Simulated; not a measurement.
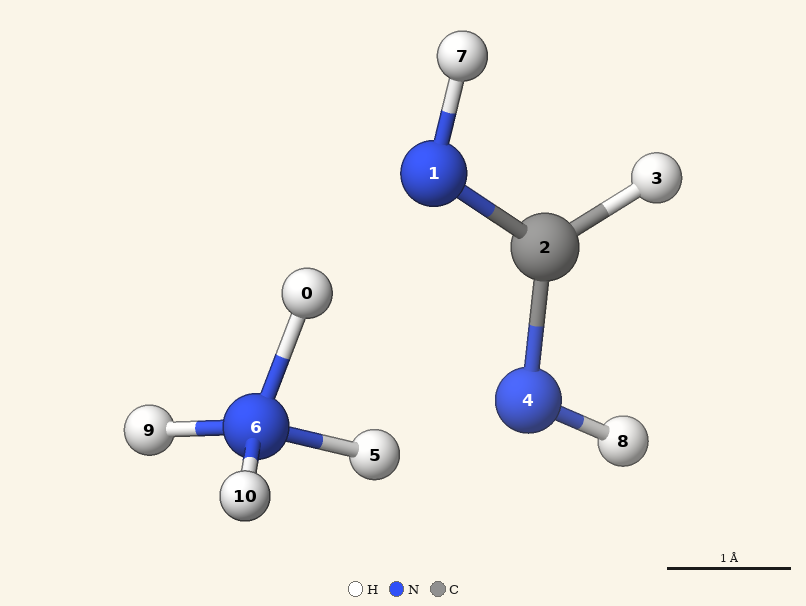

The picture shows the input geometry. Atoms are numbered from 0, in the order of the input.

Input:

```yaml
crystal:
  periodic: [false, false, false]
  atoms:
    - {symbol: H, position_ang: [-0.737439, 0.240927, 0.799837]}
    - {symbol: N, position_ang: [0.626291, 0.652555, 0.963770]}
    - {symbol: C, position_ang: [1.249851, 0.236023, -0.120338]}
    - {symbol: H, position_ang: [2.335077, 0.441073, -0.225197]}
    - {symbol: N, position_ang: [0.630422, -0.415440, -1.084536]}
    - {symbol: H, position_ang: [-0.734261, -0.519272, -0.658099]}
    - {symbol: N, position_ang: [-1.560449, -0.294640, 0.150371]}
    - {symbol: H, position_ang: [1.224054, 1.138775, 1.621216]}
    - {symbol: H, position_ang: [1.231088, -0.675121, -1.857698]}
    - {symbol: H, position_ang: [-2.304901, 0.320492, -0.172009]}
    - {symbol: H, position_ang: [-1.959734, -1.125471, 0.582583]}
basis:
  gaussian: {orbitals: def2-TZVP}
hamiltonian: {xc: pbe0, dispersion: d4}
saddle:
  f_tol: 0.01
  max_steps: 50
  order_check: false
  mode_guess:
    - [-0.5862, -0.2063, -0.1264]
    - [0.1316, 0.0713, 0.0761]
    - [0.0001, 0.0454, 0.0870]
    - [0.0000, -0.0430, -0.0824]
    - [-0.1324, 0.0215, 0.1020]
    - [0.6034, 0.0131, -0.2517]
    - [-0.0048, -0.0051, -0.0076]
    - [0.1938, 0.0519, 0.0105]
    - [-0.1971, -0.0221, 0.0481]
    - [-0.0045, 0.0376, 0.0716]
    - [-0.0040, 0.0357, 0.0727]
```

What the program printed (its end):

```
mean field -5616.13860656 eV, -206.3892870354 hartree, gradient 2.3e-5 eV, S^2 0.000000; 1 other end points of the search recorded, 0 dependent functions left out
the calculation of the forces begins
reference -5616.13863461 eV, -206.3892880664 hartree; 17, 17 occupied and 149, 149 virtual orbitals, 953 factors
saddle step   8: F+E_penalty+E_count = -5616.27460085 eV  max|allowed force component| = 1.785e-4 eV/Å  curvature = -4.6047 eV/Å² (error put at 0.0036; -4.6083 at half of saddle.amplitude)  mode residual = 6.06e-1 eV/Å²  Δτ_max = 0.0010 Å  (1 rotations, 7 force calls, 167 SCF iters)  cluster: 3 rotations left out, max|force component along them| = 1.113e-9 eV/Å
Total energy: -5616.27462891 eV, -206.3942857646 hartree
Atom 0 at    -0.763479     0.233078     0.796477 Å, force     0.000154     0.000047     0.000087 eV/Å
Atom 1 at     0.634634     0.652805     0.960333 Å, force    -0.000022    -0.000021    -0.000163 eV/Å
Atom 2 at     1.259401     0.237754    -0.121343 Å, force     0.000022     0.000061     0.000179 eV/Å
Atom 3 at     2.334216     0.440811    -0.224947 Å, force     0.000011    -0.000011     0.000027 eV/Å
Atom 4 at     0.638934    -0.412540    -1.082972 Å, force    -0.000042     0.000002    -0.000106 eV/Å
Atom 5 at    -0.760497    -0.520898    -0.649594 Å, force    -0.000149    -0.000036     0.000009 eV/Å
Atom 6 at    -1.561702    -0.294852     0.150454 Å, force     0.000026    -0.000016    -0.000141 eV/Å
Atom 7 at     1.233095     1.135791     1.611387 Å, force    -0.000045    -0.000023     0.000018 eV/Å
Atom 8 at     1.240373    -0.668776    -1.849728 Å, force     0.000063    -0.000014    -0.000006 eV/Å
Atom 9 at    -2.299564     0.318431    -0.170877 Å, force    -0.000039     0.000008     0.000039 eV/Å
Atom 10 at    -1.955412    -1.121703     0.580709 Å, force     0.000023     0.000002     0.000058 eV/Å
Dipole moment:    -0.323356    -0.060919     0.031095 e Å
```

The run behind this (11 atoms in its input) took 35 s on 4 threads (processor not recorded). The program was a development build.
